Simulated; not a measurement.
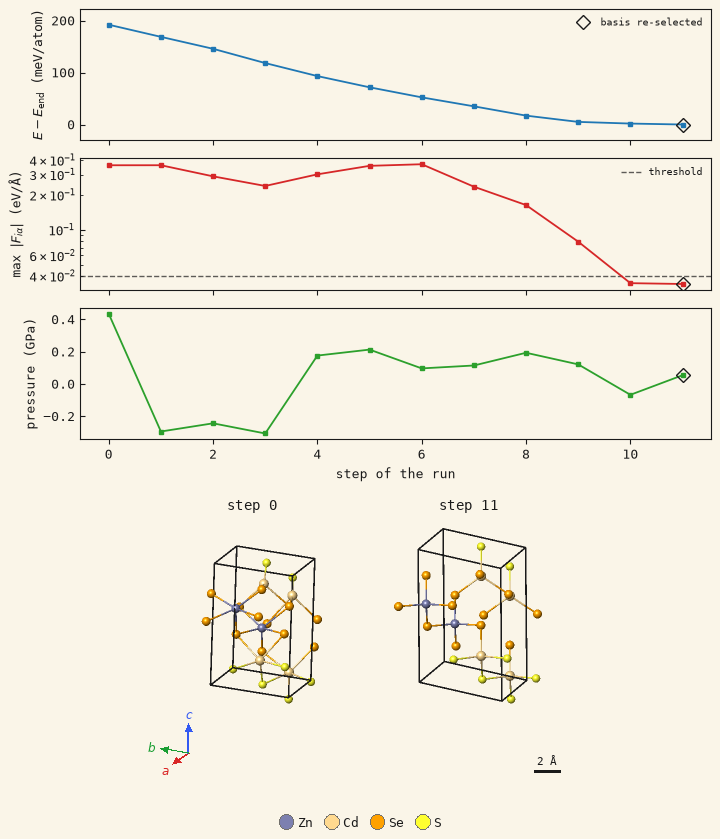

First and last geometry of a relaxation of a crystal of ZnCd$_{2}$Se$_{2}$S (a generated structure, set up in P1) (coarse preliminary run), with the history of the run. The picture is a ball-and-stick view of the cell of the calculation, seen from a free direction.

Method: DFT PBE, scalar-relativistic, plane waves, PAW.

Input
```yaml
crystal:
  lattice:
    - [4.0251502202, 0.0, 0.0]
    - [-0.4637124022, 6.9899056011, 0.0]
    - [-0.8343789496, -0.4148533589, 9.9201016959]
  atoms:
    - { symbol: Zn, position: [0.0511541207, 0.9724447127, 0.4968772926] }
    - { symbol: Zn, position: [0.6271316211, 0.4719802735, 0.4710861538] }
    - { symbol: Cd, position: [0.8986473856, 0.0221963364, 0.8226918958] }
    - { symbol: Cd, position: [0.4382087421, 0.5183482304, 0.8017694732] }
    - { symbol: Cd, position: [0.2441625887, 0.5886025073, 0.1362221442] }
    - { symbol: Cd, position: [0.787955177, 0.0620189544, 0.1708387559] }
    - { symbol: Se, position: [0.9447244899, 0.6788757779, 0.6674568105] }
    - { symbol: Se, position: [0.4671791257, 0.1739535131, 0.6573646126] }
    - { symbol: Se, position: [0.5190507598, 0.8265567332, 0.366552624] }
    - { symbol: Se, position: [0.0752251877, 0.3371368276, 0.3565526825] }
    - { symbol: S, position: [0.2407754974, 0.9305576648, 0.0293379042] }
    - { symbol: S, position: [0.7057853044, 0.4173284687, 0.0232496506] }
basis:
  ecutwfc: 420
kpoints:
  mp_grid: { grid: [4, 4, 2] }
hamiltonian:
  xc: pbe
scf:
  occupations: { method: gaussian, width: 0.1 }
  lower_state_search: "off"
output:
  forces: true
  stress: true
  eigenvalues: true
relax:
  adjacent_minimum: "off"
  f_tol: 0.04
  max_steps: 70
  cell: { stress_tol: 0.4 }
```

Launched with:
```bash
dft run input.yaml --threads 1 --pin off --max-ram 2560MiB --backend cpu --events-out ev --progress --plain --runs-dir out
```

Did the run converge, and what did it change?

It converged. Zn1 moves most relative to the cell: 1.56 Å roughly along [3 3 −1]. Largest moves by element: Zn 1.56 Å, Se 1.43 Å, Cd 0.93 Å, S 0.90 Å. Cell: a 4.025 → 4.212 Å (+4.6 %), b 7.005 → 7.254 Å (+3.6 %), c 9.964 → 10.631 Å (+6.7 %), α 92.1° → 83.5°, β 94.8° → 101.1°, γ 93.8° → 89.8°. Volume +13.4 %. Near-neighbour distances that change, for instance: Cd6–Se10 2.751 → 5.000 Å, Zn1–Se7 2.749 → 4.888 Å, Cd5–Se9 2.885 → 4.990 Å, Zn2–Se8 2.919 → 4.876 Å. Near contacts open: Cd5–Se9 (2.89 → 4.99 Å), Cd6–Se10 (2.75 → 5.00 Å), Zn1–Se7 (2.75 → 4.89 Å), Zn2–Se8 (2.92 → 4.88 Å). Among the angles between lasting bonds that change: Se8–Zn1–Se9 164.0° → 107.4°, Se8–Cd3–S11 164.1° → 113.3°, Zn1–Se10–Cd5 154.5° → 107.1°. The space group, which depends on the tolerance, stays P1 (No. 1). The energy falls by 192 meV per atom in 10 accepted moves (11 points after the start). The largest force component goes from 0.36 to 0.034 eV/Å. The pressure goes from 0.44 to 0.05 GPa. The SCF was repeated once at an unchanged geometry on a basis and grid sized afresh for the cell, which shifted the energy by 1.8 meV per atom at most. Cost: 6.1 min on 1 thread of AMD EPYC 9R45 96-Core Processor (Zen 5), on a shared host, peak memory 0.88 GiB.

| step | E − E(0), meV/atom | largest force component, eV/Å | pressure, GPa | volume, Å³/atom | note |
| --- | --- | --- | --- | --- | --- |
| 0 | 0.00 | 0.3608 | 0.44 | 23.259 |  |
| 1 | -23.35 | 0.3610 | -0.29 | 23.785 |  |
| 2 | -46.35 | 0.2894 | -0.24 | 24.131 |  |
| 3 | -73.84 | 0.2390 | -0.31 | 24.799 |  |
| 4 | -98.89 | 0.3012 | 0.18 | 25.111 |  |
| 5 | -120.48 | 0.3566 | 0.21 | 25.484 |  |
| 6 | -139.84 | 0.3682 | 0.10 | 25.779 |  |
| 7 | -157.11 | 0.2355 | 0.11 | 25.904 |  |
| 8 | -175.02 | 0.1634 | 0.19 | 26.075 |  |
| 9 | -187.09 | 0.0789 | 0.12 | 26.263 |  |
| 10 | -190.31 | 0.0345 | -0.07 | 26.383 |  |
| 11 | -192.12 | 0.0340 | 0.05 | 26.383 | same geometry, new basis |
